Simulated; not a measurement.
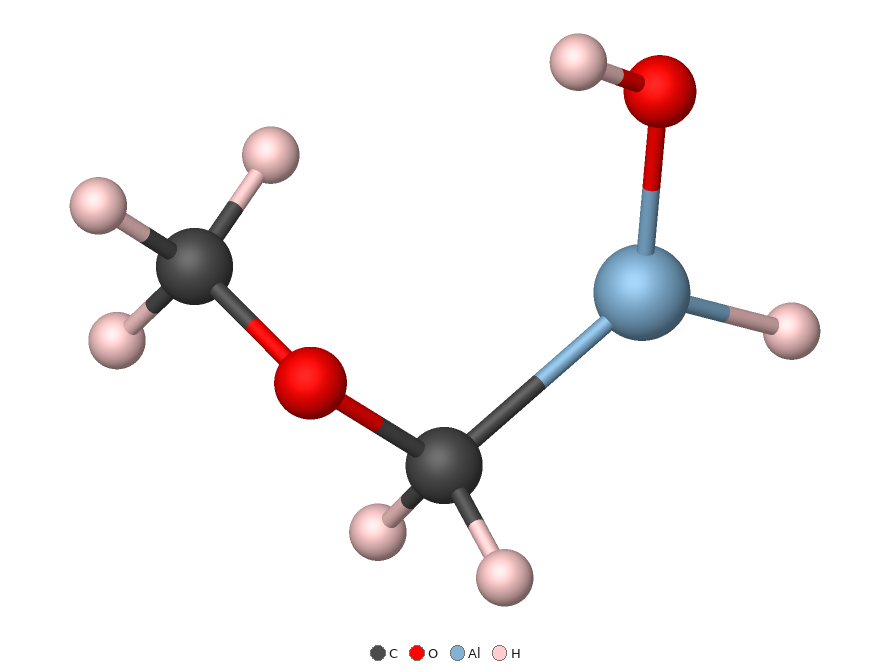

Harmonic vibrations computed with RKS PBE0-D4/def2-TZVP at a stationary point of the same level.

Is this a minimum or a saddle point?

Answer. A minimum: no imaginary frequency, and the lowest mode lies at 72 cm⁻¹.

List the wavenumbers.

Answer. 30 modes: 72, 93, 112, 229, 314, 369, 426, 473, 547, 620, 685, 712, 861, 954, 1146, 1177, 1212, 1251, 1294, 1440, 1471, 1478, 1498, 1937, 2949, 2973, 3013, 3050, 3130, 3944 cm⁻¹.

Timing: the PBE0-D4/def2-TZVP vibrational analysis behind this (12 atoms in its input) took 2 min (wall time) on 4 threads of Intel Xeon Platinum 8581C. The host was shared with other jobs. The program was a development build.
